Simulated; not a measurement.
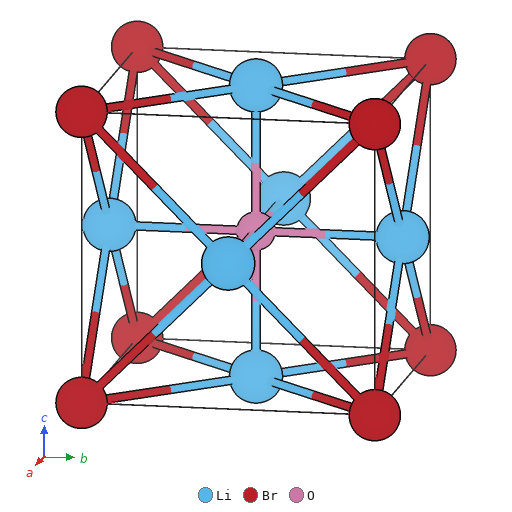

System: Li₃BrO, space group Pm-3m (No. 221) (cell built by us, not taken from a database). The picture shows the cell.

Input file:
```
crystal:
  lattice:
    - [3.9868232952, 0.0, 0.0]
    - [0.0, 3.9868232952, 0.0]
    - [0.0, 0.0, 3.9868232952]
  atoms:
    - { symbol: Li, position: [0.0, 0.5, 0.5] }
    - { symbol: Li, position: [0.5, 0.0, 0.5] }
    - { symbol: Li, position: [0.5, 0.5, 0.0] }
    - { symbol: Br, position: [0.0, 0.0, 0.0] }
    - { symbol: O, position: [0.5, 0.5, 0.5] }
basis:
  ecutwfc: 420
kpoints:
  mp_grid: { grid: [6, 6, 6] }
hamiltonian:
  xc: pbe
scf:
  occupations: { method: fixed }
output:
  forces: true
  stress: true
  eigenvalues: true
elastic:
  mode: relaxed_ion
  stencil: two_point
```

Launched with:
```bash
dft run input.yaml --threads 1 --pin off --max-ram 2560MiB --backend cpu --events-out ev --progress --plain --runs-dir out
```

Computed with an electronic-structure code: elastic stress-strain coefficients at zero temperature from small strains of the given cell, Voigt order xx yy zz yz xz xy, Cartesian axes of the cell vectors; plane waves with PAW datasets, Γ-centred k mesh. Level: PBE, no spin polarisation.

- wave cutoff: 420 eV
- k mesh: 6×6×6
- occupations: fixed
- ions: relaxed
- strain amplitude: 0.002

Predict the Young's modulus as a surface whose radius and colour give its value in each direction.

Over all directions E runs from 63 to 104 GPa, a ratio of 1.64. E is 63 GPa along x, y and z alike, and 104 GPa along the body diagonal x + y + z. The Hill averages are K = 49 GPa and G = 35 GPa, Poisson's ratio 0.21; K/G = 1.39.

Stiffness matrix C (GPa), Voigt order:
```
      xx    yy    zz    yz    xz    xy
xx  82.1  32.7  32.7   0.0   0.0   0.0
yy  32.7  82.1  32.7   0.0   0.0   0.0
zz  32.7  32.7  82.1   0.0   0.0   0.0
yz   0.0   0.0   0.0  45.2   0.0   0.0
xz   0.0   0.0   0.0   0.0  45.2   0.0
xy   0.0   0.0   0.0   0.0   0.0  45.2
```

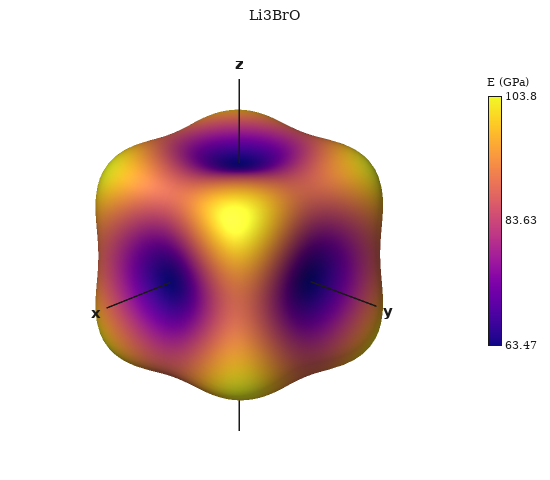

The PBE elastic-constant run behind this (5 atoms in its input) took 32 s (wall time) on one thread of Intel Xeon at 2.5 GHz (Skylake/Cascade Lake), with a peak memory of 0.38 GiB. The host was shared, so the time is rough. The program was a development build.
